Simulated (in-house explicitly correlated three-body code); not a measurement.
Two electrons around a point charge Z = 117 (Ts¹¹⁵⁺). Computed variationally in 260 exponentially correlated functions with an in-house code, non-relativistic, converged to about 10⁻⁸ of the energy. Wanted, and plotted below: the bound S and P states that converged, by term and principal number n, on a logarithmic scale of binding.

The ground state is bound by 184.3 keV. The n = 2 states drawn run, from the deepest, 2 ³S (45.97 keV), 2 ³P (45.85 keV), 2 ¹S (45.83 keV), 2 ¹P (45.74 keV). Exchange puts 2 ³S below 2 ¹S by 137.9 eV and 2 ³P below 2 ¹P by 106.4 eV. Quantum defects n − (Z − 1)/√(2 E(binding)): 2 ³S 0.004, 2 ³P 0.002, 2 ¹S 0.001, 2 ¹P −0.001.

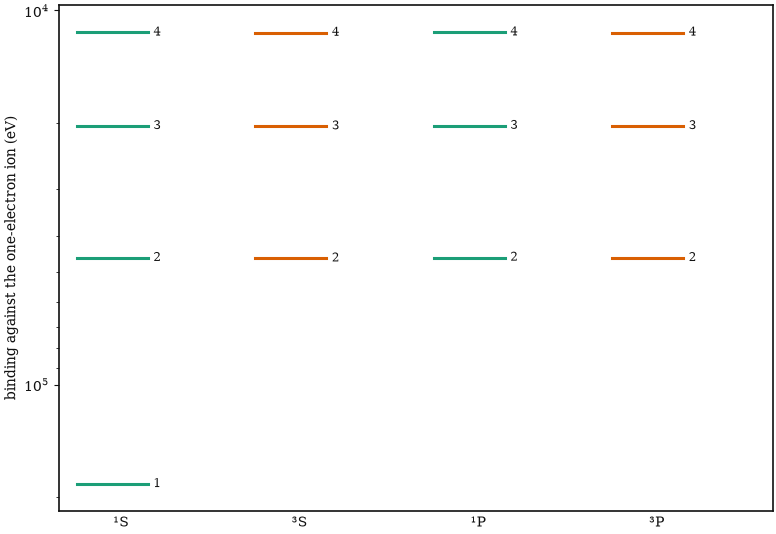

Run time: the calculation behind this needed 27 s of wall time on one thread of Intel Xeon 6975P-C (Granite Rapids). The host was shared with other jobs, which can slow a run.
